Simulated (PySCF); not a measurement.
## Electronic structure of C3H6OSi (SMILES O[SiH2]C1C=C1) in real space

```yaml
atoms:
  - { symbol: O, position_ang: [1.9813, 0.6543, 1.0536] }
  - { symbol: Si, position_ang: [1.1466, 0.1210, -0.2387] }
  - { symbol: C, position_ang: [-0.6102, 0.0220, 0.4236] }
  - { symbol: C, position_ang: [-1.6024, -0.9852, -0.1134] }
  - { symbol: C, position_ang: [-1.8088, 0.2390, -0.4731] }
  - { symbol: H, position_ang: [2.9211, 0.8037, 1.0106] }
  - { symbol: H, position_ang: [1.2749, 1.0651, -1.3549] }
  - { symbol: H, position_ang: [1.6580, -1.1837, -0.6742] }
  - { symbol: H, position_ang: [-0.7285, 0.3089, 1.4695] }
  - { symbol: H, position_ang: [-1.8616, -2.0146, -0.1263] }
  - { symbol: H, position_ang: [-2.3649, 0.9721, -1.0027] }
```

Geometry: GFN2-xTB.

The calculation used PBE0/pcSseg-1, SCF density, gas phase, non-relativistic (PySCF).

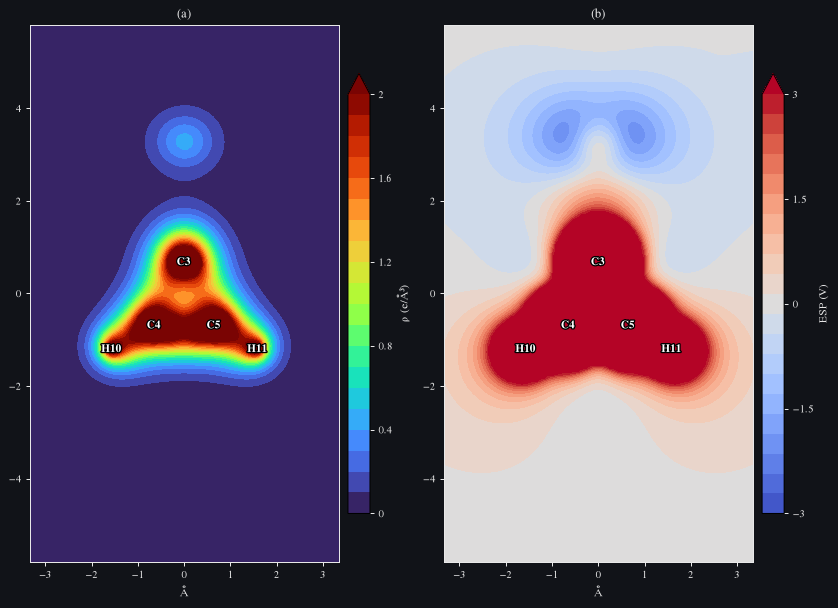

Figure 1. (a) electron density; (b) electrostatic potential on the plane of atoms C3, C5 and C4.

> Interpret the plot.

The plane passes through C and H nuclei. C–C (1.29 Å): ρ at the midpoint is about 2.3 e/Å³. C–H (1.06 Å): ρ is about 2.1 e/Å³ halfway. In this plane, outside the dense part of the molecule, the potential is most negative (−2.0 V) near O1, which lies off the plane.

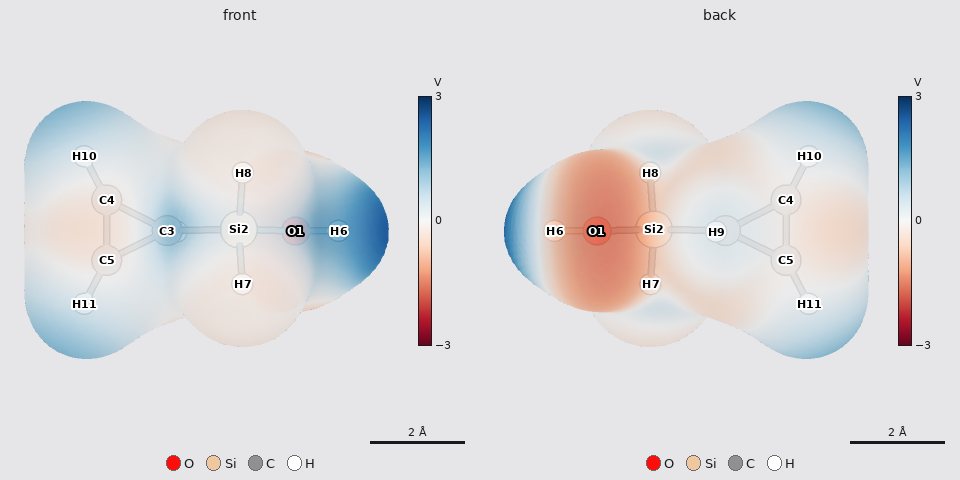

Figure 2. The molecular electrostatic potential painted on the density surface at 0.002 e/bohr³, seen from the front and from behind; the colour scale runs from red (negative) to blue (positive).

> Which sites attract a positive test charge, and which a negative one?

A positive charge is drawn to the negative regions and a negative charge to the positive ones. The most negative region (about −1.6 V) lies over O1, the most positive (about +2.4 V) over H6. O1 is a likely acceptor of a hydrogen bond.

> What dipole moment does the calculation give?

Its dipole moment is 0.76 D.

The PBE0/pcSseg-1 NMR shielding run behind this (11 atoms in its input) took 12 s of wall time on one thread of Arm Neoverse V2, with a peak memory of 0.56 GiB. The host was shared with other jobs, which can slow a run.
